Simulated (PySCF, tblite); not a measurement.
# C₂H₂N₂O: protonation, part 2 of 3

tblite 0.8.0 and PySCF 2.14.0. Atoms count from 0.

### Step 11. Single point (C2H3N2O+, c1noc[nH+]1): B3LYP-D3(BJ)/def2-TZVP

Geometry: PBE0-D3(BJ)/def2-SVP.

The job: settings as JSON, then the geometry in Å.

```
{"job": {"kind": "sp", "xc": "B3LYP", "basis": "def2-TZVP", "d3": "d3bj", "grid": 2}, "charge": 1, "multiplicity": 1}
C     -0.947227    -0.335706     0.099066
N      0.335963    -0.259030     0.598828
C      0.851483     0.843736     0.096977
O     -0.026173     1.413254    -0.652199
N     -1.190127     0.673801    -0.666235
H     -1.659526    -1.133822     0.316687
H      1.847183     1.271982     0.242724
H      0.797848    -0.918690     1.228864
```

What it wrote:

```text
coarse grid: 7248 points
cycle   1  E = -262.4700180958  dE =  1.403e+00  |g| = 5.050e-01  |ddm| = 2.325e+00
cycle   2  E = -262.3546372215  dE =  1.154e-01  |g| = 9.338e-01  |ddm| = 8.621e-01
cycle   3  E = -262.5222626535  dE = -1.676e-01  |g| = 1.624e-01  |ddm| = 5.129e-01
cycle   4  E = -262.5265542249  dE = -4.292e-03  |g| = 5.484e-02  |ddm| = 1.036e-01
cycle   5  E = -262.5271344477  dE = -5.802e-04  |g| = 2.210e-02  |ddm| = 4.002e-02
cycle   6  E = -262.5272376276  dE = -1.032e-04  |g| = 4.120e-03  |ddm| = 1.267e-02
cycle   7  E = -262.5272409116  dE = -3.284e-06  |g| = 1.052e-03  |ddm| = 2.540e-03
final grid: 71728 points
cycle   8  E = -262.5213549568  dE = -3.199e-05  |g| = 5.477e-03  |ddm| = 3.098e-02
cycle   9  E = -262.5213443039  dE =  1.065e-05  |g| = 9.334e-03  |ddm| = 6.977e-03
cycle  10  E = -262.5213603317  dE = -1.603e-05  |g| = 1.268e-03  |ddm| = 4.554e-03
cycle  11  E = -262.5213606225  dE = -2.908e-07  |g| = 3.107e-04  |ddm| = 7.539e-04
cycle  12  E = -262.5213606357  dE = -1.325e-08  |g| = 1.699e-04  |ddm| = 2.116e-04
cycle  13  E = -262.5213606412  dE = -5.516e-09  |g| = 4.297e-05  |ddm| = 9.889e-05
converged SCF energy = -262.5213606412
```

It took 6 s on 1 thread of Arm Neoverse V1, shared host; peak memory 0.57 GiB.

### Step 12. Single point (C2H2N2O): B3LYP-D3(BJ)/def2-TZVP in tetrahydrofuran

Geometry: PBE0-D3(BJ)/def2-SVP.

The job: settings as JSON, then the geometry in Å.

```
{"job": {"kind": "sp", "xc": "B3LYP", "basis": "def2-TZVP", "d3": "d3bj", "grid": 2, "solvent": "tetrahydrofuran"}, "charge": 0, "multiplicity": 1}
C     -1.029188     0.084222     0.121127
N      0.031644     0.761987     0.654013
C      1.026347     0.167934     0.082346
O      0.661564    -0.803805    -0.744345
N     -0.705835    -0.858572    -0.717372
H     -2.070462     0.297997     0.361518
H      2.093611     0.358933     0.192824
```

What it wrote:

```text
final grid: 66352 points
cycle   1  E = -262.2062195006  dE = -5.177e-04  |g| = 3.851e-02  |ddm| = 1.327e-01
cycle   2  E = -262.2054148394  dE =  8.047e-04  |g| = 7.312e-02  |ddm| = 6.505e-02
cycle   3  E = -262.2065445174  dE = -1.130e-03  |g| = 4.228e-03  |ddm| = 3.934e-02
cycle   4  E = -262.2065470226  dE = -2.505e-06  |g| = 2.418e-03  |ddm| = 3.501e-03
cycle   5  E = -262.2065481971  dE = -1.174e-06  |g| = 4.485e-04  |ddm| = 1.644e-03
cycle   6  E = -262.2065482155  dE = -1.841e-08  |g| = 3.559e-04  |ddm| = 4.583e-04
cycle   7  E = -262.2065482372  dE = -2.173e-08  |g| = 5.980e-05  |ddm| = 1.965e-04
cycle   8  E = -262.2065482379  dE = -7.117e-10  |g| = 1.552e-05  |ddm| = 3.447e-05
converged SCF energy = -262.2065482379
```

It took 4.9 s on 1 thread of Arm Neoverse V1, shared host; peak memory 0.59 GiB.

### Step 13. Single point (C₂H₃N₂O+, c1noc[nH+]1): B3LYP-D3(BJ)/def2-TZVP in tetrahydrofuran

Geometry: PBE0-D3(BJ)/def2-SVP.

The job: settings as JSON, then the geometry in Å.

```
{"job": {"kind": "sp", "xc": "B3LYP", "basis": "def2-TZVP", "d3": "d3bj", "grid": 2, "solvent": "tetrahydrofuran"}, "charge": 1, "multiplicity": 1}
C     -0.947227    -0.335706     0.099066
N      0.335963    -0.259030     0.598828
C      0.851483     0.843736     0.096977
O     -0.026173     1.413254    -0.652199
N     -1.190127     0.673801    -0.666235
H     -1.659526    -1.133822     0.316687
H      1.847183     1.271982     0.242724
H      0.797848    -0.918690     1.228864
```

What it wrote:

```text
final grid: 71728 points
cycle   1  E = -262.6174785823  dE = -3.551e-04  |g| = 8.988e-02  |ddm| = 2.248e-01
cycle   2  E = -262.6115496231  dE =  5.929e-03  |g| = 1.912e-01  |ddm| = 1.511e-01
cycle   3  E = -262.6193182206  dE = -7.769e-03  |g| = 6.209e-03  |ddm| = 9.645e-02
cycle   4  E = -262.6193243301  dE = -6.110e-06  |g| = 3.934e-03  |ddm| = 5.197e-03
cycle   5  E = -262.6193273734  dE = -3.043e-06  |g| = 8.276e-04  |ddm| = 2.226e-03
cycle   6  E = -262.6193274762  dE = -1.027e-07  |g| = 3.367e-04  |ddm| = 5.616e-04
cycle   7  E = -262.6193274984  dE = -2.225e-08  |g| = 6.252e-05  |ddm| = 2.299e-04
cycle   8  E = -262.6193274992  dE = -7.977e-10  |g| = 1.530e-05  |ddm| = 3.868e-05
converged SCF energy = -262.6193274992
```

Wall time 6.1 s (1 thread of Arm Neoverse V1, shared host); peak memory 0.59 GiB.

### Step 14. Single point (C₂H₂N₂O): B3LYP-D3(BJ)/def2-TZVP in dimethylsulfoxide

Geometry: PBE0-D3(BJ)/def2-SVP.

The job: settings as JSON, then the geometry in Å.

```
{"job": {"kind": "sp", "xc": "B3LYP", "basis": "def2-TZVP", "d3": "d3bj", "grid": 2, "solvent": "dimethylsulfoxide"}, "charge": 0, "multiplicity": 1}
C     -1.029188     0.084222     0.121127
N      0.031644     0.761987     0.654013
C      1.026347     0.167934     0.082346
O      0.661564    -0.803805    -0.744345
N     -0.705835    -0.858572    -0.717372
H     -2.070462     0.297997     0.361518
H      2.093611     0.358933     0.192824
```

What it wrote:

```text
final grid: 66352 points
cycle   1  E = -262.2077630727  dE = -7.771e-04  |g| = 4.473e-02  |ddm| = 1.575e-01
cycle   2  E = -262.2067300450  dE =  1.033e-03  |g| = 8.355e-02  |ddm| = 7.581e-02
cycle   3  E = -262.2081996710  dE = -1.470e-03  |g| = 4.719e-03  |ddm| = 4.500e-02
cycle   4  E = -262.2082026299  dE = -2.959e-06  |g| = 2.868e-03  |ddm| = 4.068e-03
cycle   5  E = -262.2082042778  dE = -1.648e-06  |g| = 4.973e-04  |ddm| = 2.030e-03
cycle   6  E = -262.2082043001  dE = -2.226e-08  |g| = 4.138e-04  |ddm| = 5.725e-04
cycle   7  E = -262.2082043294  dE = -2.925e-08  |g| = 6.765e-05  |ddm| = 2.217e-04
cycle   8  E = -262.2082043303  dE = -8.964e-10  |g| = 1.830e-05  |ddm| = 3.924e-05
converged SCF energy = -262.2082043303
```

It took 5 s on 1 thread of Arm Neoverse V1, shared host; peak memory 0.59 GiB.

### Step 15. Single point (C2H3N2O+, c1noc[nH+]1): B3LYP-D3(BJ)/def2-TZVP in dimethylsulfoxide

Geometry: PBE0-D3(BJ)/def2-SVP.

The job: settings as JSON, then the geometry in Å.

```
{"job": {"kind": "sp", "xc": "B3LYP", "basis": "def2-TZVP", "d3": "d3bj", "grid": 2, "solvent": "dimethylsulfoxide"}, "charge": 1, "multiplicity": 1}
C     -0.947227    -0.335706     0.099066
N      0.335963    -0.259030     0.598828
C      0.851483     0.843736     0.096977
O     -0.026173     1.413254    -0.652199
N     -1.190127     0.673801    -0.666235
H     -1.659526    -1.133822     0.316687
H      1.847183     1.271982     0.242724
H      0.797848    -0.918690     1.228864
```

What it wrote:

```text
final grid: 71728 points
cycle   1  E = -262.6307452882  dE = -7.814e-04  |g| = 1.032e-01  |ddm| = 2.627e-01
cycle   2  E = -262.6233708454  dE =  7.374e-03  |g| = 2.148e-01  |ddm| = 1.724e-01
cycle   3  E = -262.6331402875  dE = -9.769e-03  |g| = 6.636e-03  |ddm| = 1.088e-01
cycle   4  E = -262.6331466443  dE = -6.357e-06  |g| = 4.454e-03  |ddm| = 5.806e-03
cycle   5  E = -262.6331505263  dE = -3.882e-06  |g| = 1.008e-03  |ddm| = 2.656e-03
cycle   6  E = -262.6331506724  dE = -1.460e-07  |g| = 4.422e-04  |ddm| = 7.185e-04
cycle   7  E = -262.6331507113  dE = -3.892e-08  |g| = 7.247e-05  |ddm| = 3.100e-04
cycle   8  E = -262.6331507123  dE = -1.073e-09  |g| = 1.798e-05  |ddm| = 4.597e-05
converged SCF energy = -262.6331507123
```

It took 5.1 s on 1 thread of Arm Neoverse V1, shared host; peak memory 0.59 GiB.

### Step 16. Geometry optimisation with GFN2-xTB

This step treats C₂H₃N₂O+, `C1=[N+]=CON1`.

The job: settings as JSON, then the geometry in Å.

```
{"job": {"kind": "relax", "xc": "GFN2-xTB", "basis": "xTB"}, "charge": 1, "multiplicity": 1}
C     -1.012900     0.078100     0.115800
N      0.020900     0.770600     0.631000
C      1.043800     0.160300     0.085500
O      0.659100    -0.789200    -0.764900
N     -0.709100    -0.862400    -0.706000
H     -2.081500     0.296300     0.352700
H      2.094000     0.364800     0.181800
H     -0.972100    -0.547100    -1.667800
```

What it wrote:

```text
step      E/eV     max force
  0    -412.53246    5.125
  1    -412.81183    2.118
  2    -412.92024    1.454
  3    -413.07666    1.508
  4    -413.21961    2.076
  5    -413.38431    1.956
  6    -413.50042    1.222
  7    -413.58362    0.761
  8    -413.62038    0.634
  9    -413.64815    0.514
 10    -413.66698    0.512
 11    -413.68193    0.432
 12    -413.68761    0.187
 13    -413.68962    0.162
 14    -413.69066    0.094
 15    -413.69120    0.066
 16    -413.69146    0.053
 17    -413.69176    0.046
 18    -413.69199    0.048
 19    -413.69211    0.034
 20    -413.69215    0.021
 21    -413.69219    0.018
 22    -413.69221    0.012
 23    -413.69221    0.007
```

Along the way:

```csv
step,energy from step 0 (eV),largest force (eV/Å)
0,0.0000,5.1245
1,-0.2794,2.1177
2,-0.3878,1.4543
3,-0.5442,1.5081
4,-0.6871,2.0765
5,-0.8519,1.9562
6,-0.9680,1.2223
7,-1.0512,0.7614
8,-1.0879,0.6337
9,-1.1157,0.5141
10,-1.1345,0.5116
11,-1.1495,0.4323
12,-1.1551,0.1867
13,-1.1572,0.1617
14,-1.1582,0.0945
15,-1.1587,0.0657
16,-1.1590,0.0530
17,-1.1593,0.0457
18,-1.1595,0.0478
19,-1.1596,0.0342
20,-1.1597,0.0215
21,-1.1597,0.0181
22,-1.1597,0.0122
23,-1.1597,0.0067
```

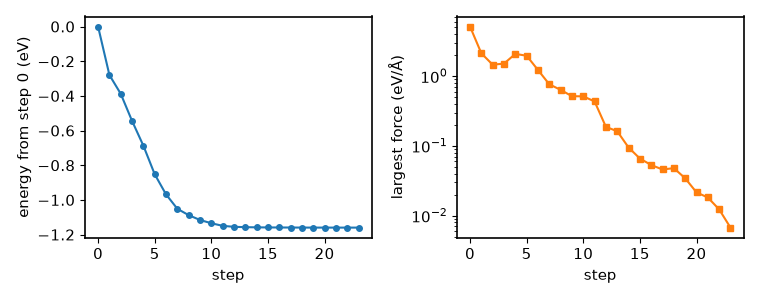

Energy and largest force along the relaxation.

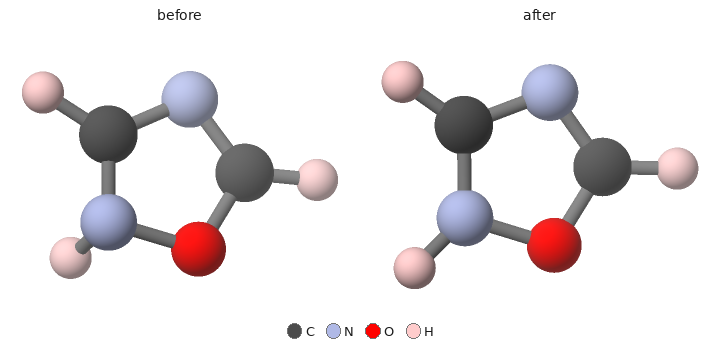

Before and after, at one scale.

Distances of close pairs at the start and the end, largest changes first:

```csv
bond,before (Å),after (Å),change (Å)
C0–H5,1.116,1.077,-0.039
C0–N4,1.285,1.324,+0.039
N4–H7,1.046,1.019,-0.026
O3–N4,1.371,1.346,-0.026
C0–N1,1.347,1.327,-0.020
C2–O3,1.331,1.317,-0.014
C2–H6,1.074,1.079,+0.005
N1–C2,1.310,1.306,-0.005
```

The next job starts from the end point, and lists it.

### Step 17. Infrared spectrum with GFN2-xTB

The job: settings as JSON, then the geometry in Å.

```
{"job": {"kind": "ir", "xc": "GFN2-xTB", "basis": "xTB"}, "charge": 1, "multiplicity": 1}
C     -1.026816     0.180477     0.115564
N      0.039261     0.625756     0.768111
C      1.061696     0.152358     0.108677
O      0.699881    -0.572406    -0.930017
N     -0.645824    -0.550567    -0.920398
H     -2.045506     0.390070     0.396841
H      2.105285     0.303253     0.339355
H     -1.145744    -1.057522    -1.650025
```

What it wrote:

```text
mode    cm-1     km/mol
  1     599.5      3.28
  2     645.0     45.52
  3     651.0    128.92
  4     862.0     19.03
  5     893.8      0.38
  6     897.9     20.87
  7     914.6     45.62
  8     997.9     82.50
  9    1047.0     10.65
 10    1073.5     13.30
 11    1108.7     10.80
 12    1171.8     44.54
 13    1332.3     67.59
 14    1381.7     30.42
 15    1457.4     77.97
 16    3106.8    154.21
 17    3121.4     47.98
 18    3298.0    242.47
ZPE 146.903  H(298)-E 158.962  G(298)-E 78.038 kJ/mol  S 271.42 J/(mol K)
```

Which atoms move in the most intense modes:

| cm⁻¹ | km/mol | atoms |
| --- | --- | --- |
| 651 | 128.9 | H7 79 %, N4 19 % |
| 915 | 45.6 | N1 27 %, C0 25 %, N4 13 %, H6 12 % |
| 998 | 82.5 | N4 25 %, H6 17 %, H7 17 %, H5 17 % |
| 1332 | 67.6 | C0 34 %, N1 20 %, N4 20 %, C2 19 % |
| 1457 | 78.0 | C2 37 %, N1 34 %, C0 18 % |
| 3107 | 154.2 | H6 85 % |
| 3121 | 48.0 | H5 85 % |
| 3298 | 242.5 | H7 92 % |

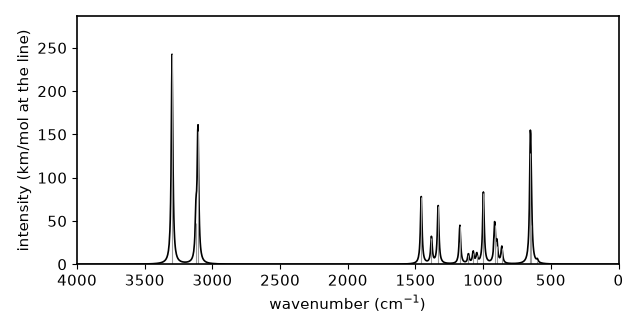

The infrared spectrum from these modes, unscaled. Lines are broadened to a width of 14 cm⁻¹ (Lorentzian).

### Step 18. Relaxing the molecule at PBE0-D3(BJ)/def2-SVP

This step treats C2H3N2O+, `C1=[N+]=CON1`.

Settings changed since step 17:

```diff
@@ -1,2 +1,2 @@
-{"job": {"kind": "ir", "xc": "GFN2-xTB", "basis": "xTB"}, "charge": 1, "multiplicity": 1}
+{"job": {"xc": "PBE0", "basis": "def2-SVP", "d3": "d3bj", "grid": 1, "kind": "geom"}, "charge": 1, "multiplicity": 1}
 C     -1.026816     0.180477     0.115564
```

What it wrote:

```text
step   0  E = -261.92136077  max force = 0.021645
step   1  E = -261.92278013  max force = 0.008515
step   2  E = -261.92293140  max force = 0.000596
step   3  E = -261.92293467  max force = 0.000421
optimisation converged
```

Wall time 8 s (1 thread of Arm Neoverse V1, shared host).

Relaxation path:

```csv
step,energy from step 0 (eV),largest force component (eV/Å)
0,0.0000,1.1130
1,-0.0386,0.4379
2,-0.0427,0.0306
3,-0.0428,0.0216
```

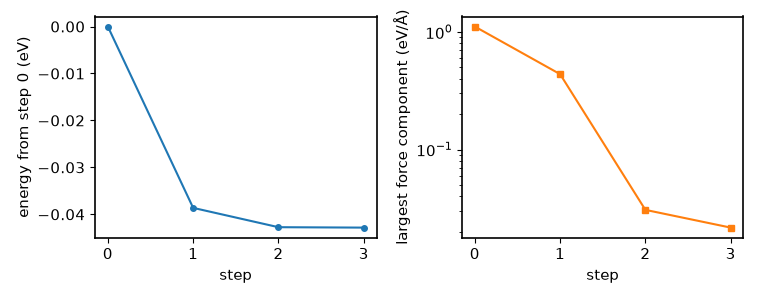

Energy and largest force along the relaxation.

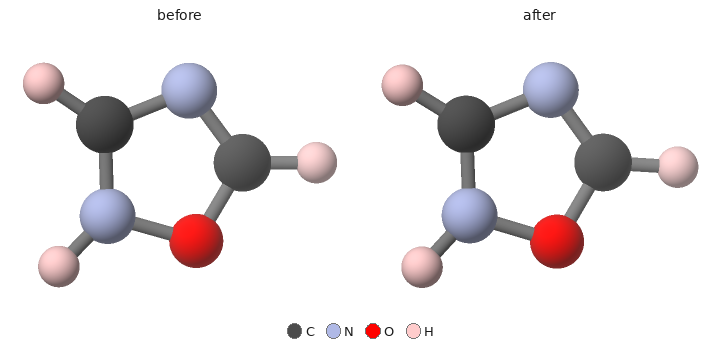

The geometry before (left) and after (right).

Close pairs (by a distance rule), those that changed most:

```csv
bond,before (Å),after (Å),change (Å)
C0–H5,1.077,1.094,+0.016
C2–H6,1.079,1.093,+0.014
C2–O3,1.317,1.330,+0.013
C0–N1,1.327,1.337,+0.011
O3–N4,1.346,1.337,-0.009
C0–N4,1.324,1.319,-0.005
N1–C2,1.306,1.301,-0.005
N4–H7,1.019,1.024,+0.004
```

The end geometry stands in the next job.

| at the end point | value |
| --- | --- |
| point group (found at 0.08 Å tolerance) | Cs |
| rotational constants (GHz, main isotopes) | 10.190, 9.872, 5.014 |

### Step 19. Harmonic vibrations (C₂H₃N₂O+, C1=[N+]=CON1): PBE0-D3(BJ)/def2-SVP

The job: settings as JSON, then the geometry in Å.

```
{"job": {"xc": "PBE0", "basis": "def2-SVP", "d3": "d3bj", "grid": 2, "kind": "hessian"}, "charge": 1, "multiplicity": 1}
C     -1.028730     0.191474     0.125443
N      0.044270     0.673726     0.761650
C      1.052359     0.181107     0.103299
O      0.690023    -0.588852    -0.919098
N     -0.646013    -0.567290    -0.882648
H     -2.077002     0.377830     0.375689
H      2.124939     0.310265     0.270866
H     -1.129273    -1.108782    -1.604887
```

What it wrote:

```text
coarse grid: 7248 points
cycle   1  E = -261.8148526757  dE =  1.484e+00  |g| = 5.693e-01  |ddm| = 3.169e+00
cycle   2  E = -261.7436634764  dE =  7.119e-02  |g| = 8.342e-01  |ddm| = 1.027e+00
cycle   3  E = -261.8854412338  dE = -1.418e-01  |g| = 1.072e-01  |ddm| = 6.253e-01
cycle   4  E = -261.8874668970  dE = -2.026e-03  |g| = 4.750e-02  |ddm| = 1.160e-01
cycle   5  E = -261.8879191958  dE = -4.523e-04  |g| = 1.899e-02  |ddm| = 4.609e-02
cycle   6  E = -261.8879874608  dE = -6.826e-05  |g| = 3.775e-03  |ddm| = 1.427e-02
cycle   7  E = -261.8879898825  dE = -2.422e-06  |g| = 1.829e-03  |ddm| = 4.345e-03
final grid: 71728 points
cycle   8  E = -261.9229250070  dE = -1.995e-06  |g| = 1.179e-02  |ddm| = 1.877e-02
cycle   9  E = -261.9228599877  dE =  6.502e-05  |g| = 2.167e-02  |ddm| = 2.201e-02
cycle  10  E = -261.9229522929  dE = -9.231e-05  |g| = 1.555e-03  |ddm| = 1.469e-02
cycle  11  E = -261.9229527911  dE = -4.982e-07  |g| = 3.780e-04  |ddm| = 1.299e-03
cycle  12  E = -261.9229528218  dE = -3.065e-08  |g| = 1.270e-04  |ddm| = 3.885e-04
cycle  13  E = -261.9229528251  dE = -3.358e-09  |g| = 3.432e-05  |ddm| = 1.095e-04
cycle  14  E = -261.9229528254  dE = -2.542e-10  |g| = 1.138e-05  |ddm| = 3.673e-05
cycle  15  E = -261.9229528254  dE = -3.172e-11  |g| = 1.203e-06  |ddm| = 1.040e-05
converged SCF energy = -261.9229528254

mode    cm-1
  1     603.6
  2     643.0
  3     656.1
  4     947.0
  5     956.6
  6     970.2
  7     993.8
  8    1089.6
  9    1137.4
 10    1233.5
 11    1266.4
 12    1283.8
 13    1473.8
 14    1534.1
 15    1591.5
 16    3269.9
 17    3286.5
 18    3573.3
ZPE 158.566  H(298)-E 170.307  G(298)-E 89.773 kJ/mol  S 270.11 J/(mol K)
```

It took 90 s on 1 thread of Arm Neoverse V1, shared host; peak memory 1.3 GiB.

Zero-point energy 158.57 kJ/mol (xTB gave 146.90).

### Step 20. Single point (C2H3N2O+, C1=[N+]=CON1): B3LYP-D3(BJ)/def2-TZVP

Geometry: PBE0-D3(BJ)/def2-SVP.

Settings changed since step 19:

```diff
@@ -1,2 +1,2 @@
-{"job": {"xc": "PBE0", "basis": "def2-SVP", "d3": "d3bj", "grid": 2, "kind": "hessian"}, "charge": 1, "multiplicity": 1}
+{"job": {"kind": "sp", "xc": "B3LYP", "basis": "def2-TZVP", "d3": "d3bj", "grid": 2}, "charge": 1, "multiplicity": 1}
 C     -1.028730     0.191474     0.125443
```

What it wrote:

```text
coarse grid: 7248 points
cycle   1  E = -262.4500767311  dE =  1.461e+00  |g| = 5.731e-01  |ddm| = 2.327e+00
cycle   2  E = -262.3440747686  dE =  1.060e-01  |g| = 9.507e-01  |ddm| = 8.524e-01
cycle   3  E = -262.5168822839  dE = -1.728e-01  |g| = 1.063e-01  |ddm| = 4.986e-01
cycle   4  E = -262.5184262224  dE = -1.544e-03  |g| = 5.729e-02  |ddm| = 8.612e-02
cycle   5  E = -262.5190838076  dE = -6.576e-04  |g| = 2.119e-02  |ddm| = 4.060e-02
cycle   6  E = -262.5191663298  dE = -8.252e-05  |g| = 5.531e-03  |ddm| = 1.194e-02
cycle   7  E = -262.5191712526  dE = -4.923e-06  |g| = 2.437e-03  |ddm| = 3.840e-03
final grid: 71728 points
cycle   8  E = -262.5136430056  dE = -2.751e-05  |g| = 8.409e-03  |ddm| = 3.418e-02
cycle   9  E = -262.5136051519  dE =  3.785e-05  |g| = 1.622e-02  |ddm| = 1.216e-02
cycle  10  E = -262.5136563840  dE = -5.123e-05  |g| = 1.679e-03  |ddm| = 8.205e-03
cycle  11  E = -262.5136568829  dE = -4.989e-07  |g| = 4.836e-04  |ddm| = 1.014e-03
cycle  12  E = -262.5136569239  dE = -4.104e-08  |g| = 2.048e-04  |ddm| = 3.487e-04
cycle  13  E = -262.5136569329  dE = -8.922e-09  |g| = 3.700e-05  |ddm| = 1.198e-04
converged SCF energy = -262.5136569329
```

It took 5.6 s on 1 thread of Arm Neoverse V1, shared host; peak memory 0.57 GiB.

### Step 21. Single point (C₂H₃N₂O+, C1=[N+]=CON1): B3LYP-D3(BJ)/def2-TZVP in tetrahydrofuran

Geometry: PBE0-D3(BJ)/def2-SVP.

Settings changed since step 20:

```diff
@@ -1,2 +1,2 @@
-{"job": {"kind": "sp", "xc": "B3LYP", "basis": "def2-TZVP", "d3": "d3bj", "grid": 2}, "charge": 1, "multiplicity": 1}
+{"job": {"kind": "sp", "xc": "B3LYP", "basis": "def2-TZVP", "d3": "d3bj", "grid": 2, "solvent": "tetrahydrofuran"}, "charge": 1, "multiplicity": 1}
 C     -1.028730     0.191474     0.125443
```

What it wrote:

```text
final grid: 71728 points
cycle   1  E = -262.6079976245  dE = -6.161e-04  |g| = 5.209e-02  |ddm| = 1.892e-01
cycle   2  E = -262.6064172497  dE =  1.580e-03  |g| = 1.021e-01  |ddm| = 8.750e-02
cycle   3  E = -262.6086239311  dE = -2.207e-03  |g| = 6.047e-03  |ddm| = 5.246e-02
cycle   4  E = -262.6086289359  dE = -5.005e-06  |g| = 3.461e-03  |ddm| = 4.352e-03
cycle   5  E = -262.6086311996  dE = -2.264e-06  |g| = 4.899e-04  |ddm| = 1.856e-03
cycle   6  E = -262.6086312273  dE = -2.770e-08  |g| = 2.974e-04  |ddm| = 4.355e-04
cycle   7  E = -262.6086312435  dE = -1.622e-08  |g| = 4.096e-05  |ddm| = 1.752e-04
cycle   8  E = -262.6086312438  dE = -2.897e-10  |g| = 1.824e-05  |ddm| = 3.225e-05
converged SCF energy = -262.6086312438
```

Run time: 5.6 s. Hardware: 1 thread of Arm Neoverse V1, shared host; peak memory 0.59 GiB.

### Step 22. Single point (C2H3N2O+, C1=[N+]=CON1): B3LYP-D3(BJ)/def2-TZVP in dimethylsulfoxide

Geometry: PBE0-D3(BJ)/def2-SVP.

Settings changed since step 21:

```diff
@@ -1,2 +1,2 @@
-{"job": {"kind": "sp", "xc": "B3LYP", "basis": "def2-TZVP", "d3": "d3bj", "grid": 2, "solvent": "tetrahydrofuran"}, "charge": 1, "multiplicity": 1}
+{"job": {"kind": "sp", "xc": "B3LYP", "basis": "def2-TZVP", "d3": "d3bj", "grid": 2, "solvent": "dimethylsulfoxide"}, "charge": 1, "multiplicity": 1}
 C     -1.028730     0.191474     0.125443
```

What it wrote:

```text
final grid: 71728 points
cycle   1  E = -262.6209315004  dE = -9.721e-04  |g| = 6.033e-02  |ddm| = 2.219e-01
cycle   2  E = -262.6189161401  dE =  2.015e-03  |g| = 1.163e-01  |ddm| = 1.014e-01
cycle   3  E = -262.6217624086  dE = -2.846e-03  |g| = 6.659e-03  |ddm| = 5.968e-02
cycle   4  E = -262.6217682744  dE = -5.866e-06  |g| = 3.931e-03  |ddm| = 4.933e-03
cycle   5  E = -262.6217711693  dE = -2.895e-06  |g| = 5.948e-04  |ddm| = 2.217e-03
cycle   6  E = -262.6217712089  dE = -3.958e-08  |g| = 3.792e-04  |ddm| = 5.847e-04
cycle   7  E = -262.6217712354  dE = -2.648e-08  |g| = 4.858e-05  |ddm| = 2.259e-04
cycle   8  E = -262.6217712358  dE = -3.959e-10  |g| = 2.273e-05  |ddm| = 4.026e-05
converged SCF energy = -262.6217712358
```

It took 5.1 s on 1 thread of Arm Neoverse V1, shared host; peak memory 0.59 GiB.

(Part 2 of 3 ends here.)
